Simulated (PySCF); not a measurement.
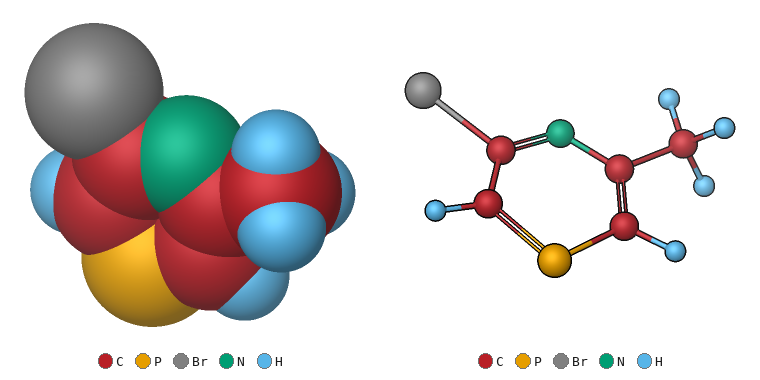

Two views of one molecule.

Computed geometry: GFN2-xTB optimisation. No frequency run is at hand to confirm it as a minimum.

What is the molecular formula?

Answer. C5H5BrNP, 13 atoms: 5 carbon, 5 hydrogen, 1 bromine, 1 nitrogen and 1 phosphorus.

Write the SMILES.

Answer. Cc1cpcc(Br)n1

Does it have rings?

Answer. Independent rings (smallest set): 1 of 6 members, 1 of them aromatic.

The parts below concern this one geometry. Atoms keep their numbers from picture to picture.

## Shape

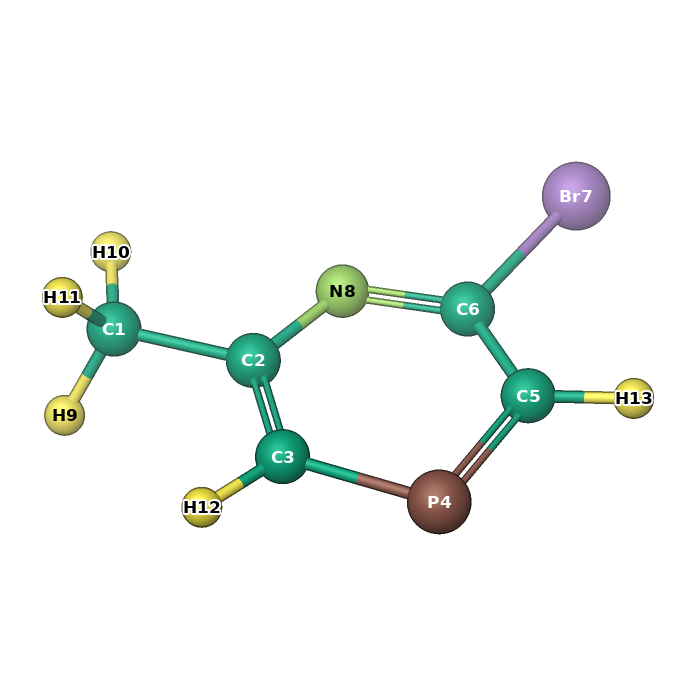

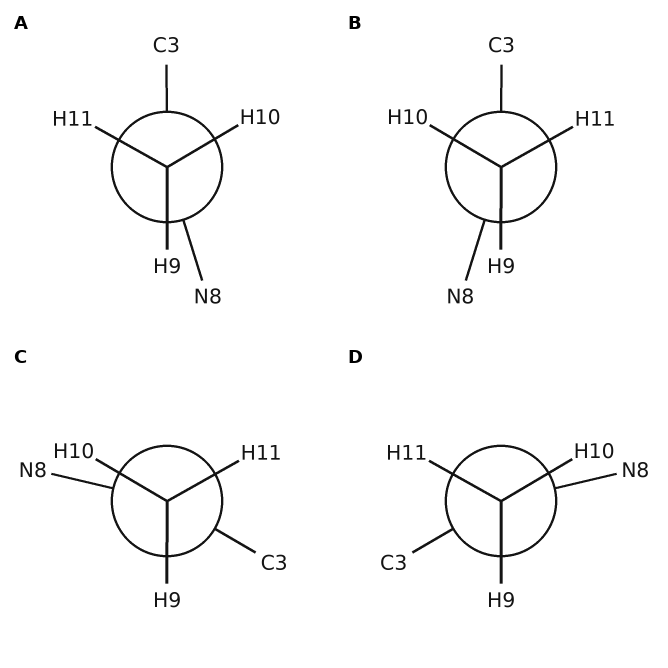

Atoms fade into the background with distance from the viewer. Bonds that would overlap in a projection are set slightly apart. No frequency run is at hand to confirm it as a minimum.

Which Newman projection shows the view along C1–C2, with C1 in front?

Answer. C. The torsion angle H9–C1–C2–N8 is 120°, anticlinal.

## Quadrupole coupling

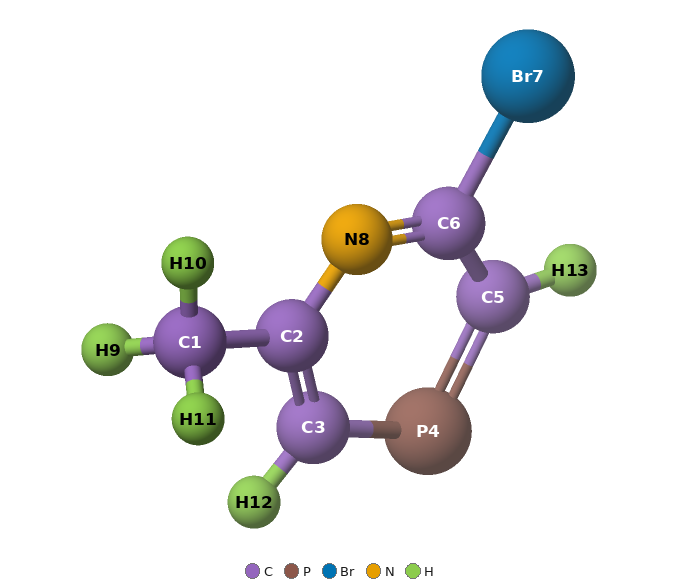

No frequency run is at hand to confirm it as a minimum. Electric field gradients from the ground-state density, B3LYP/pcJ-1 (pcSseg-1 on Br) (PySCF 2.14.0), non-relativistic apart from any core potentials.

Give the largest field-gradient component, the quadrupole coupling constant and the asymmetry for 79Br at Br7 (Q = 313 mb), 14N at N8 (Q = 20.44 mb), 2H at H9 (Q = 2.86 mb), 2H at H10 (Q = 2.86 mb).

```csv
atom,V_zz (a.u.),e²qQ/h (MHz),η
Br7,7.676,564.5,0.13
N8,−1.094,−5.25,0.19
H9,0.302,0.203,0.04
H10,0.301,0.202,0.03
```

## Spin–spin coupling

No frequency run is at hand to confirm it as a minimum. Properties computed with B3LYP/pcJ-1 (pcSseg-1 on Br) indirect spin-spin coupling, non-relativistic, gas phase (PySCF 2.14.0). Isotopes: 13C, 1H, 15N, 31P.

Give the spin–spin coupling constants of these pairs, with the number of bonds between them: C2/N8, C3/P4, C6/N8, C1/N8, P4/H13, P4/C6, C5/N8, C1/P4, P4/N8, N8/H13, N8/H10, N8/H11, N8/H12.

| pair | bonds apart | J (Hz) |
| --- | --- | --- |
| C2, N8 | 1 | −3.1 |
| C3, P4 | 1 | −70.7 |
| C6, N8 | 1 | −6.2 |
| C1, N8 | 2 | −12.8 |
| P4, H13 | 2 | 45.4 |
| P4, C6 | 2 | −17.5 |
| C5, N8 | 2 | 2.9 |
| C1, P4 | 3 | 1.2 |
| P4, N8 | 3 | −6.4 |
| N8, H13 | 3 | −1.2 |
| N8, H10 | 3 | −3.7 |
| N8, H11 | 3 | −2.7 |
| N8, H12 | 3 | −1.6 |

## Dipole moment

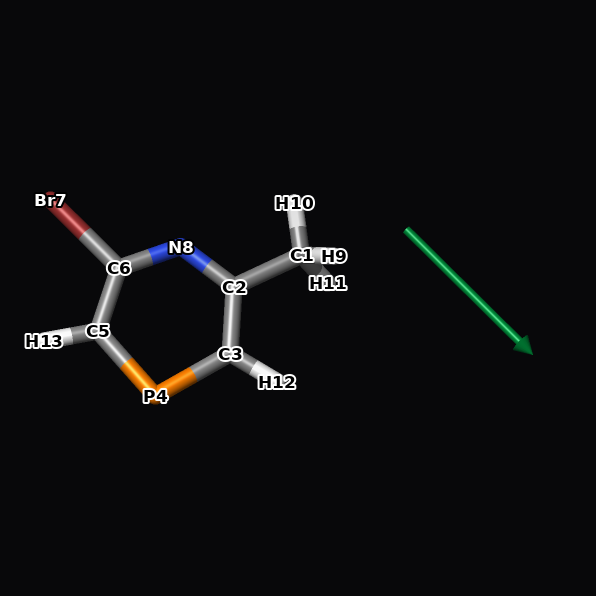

The arrow beside the molecule shows the direction of the dipole moment, from the negative to the positive end (its length means nothing). No frequency run is at hand to confirm it as a minimum. Method: B3LYP/pcJ-1 (pcSseg-1 on Br), gas phase (PySCF 2.14.0).

How large is the dipole moment?

Answer. 2.54 D; it points from the side of Br7 to the side of H12 (the outermost atoms at the two ends).

The geometry is semi-empirical. Around Br, P such bond lengths and angles can be off by a tenth of an ångström or more and by several degrees, and values that hang on the shape move with them.

Run time: the PySCF run behind this (13 atoms in its input) took 3.4 min of wall time on one thread (processor not recorded).
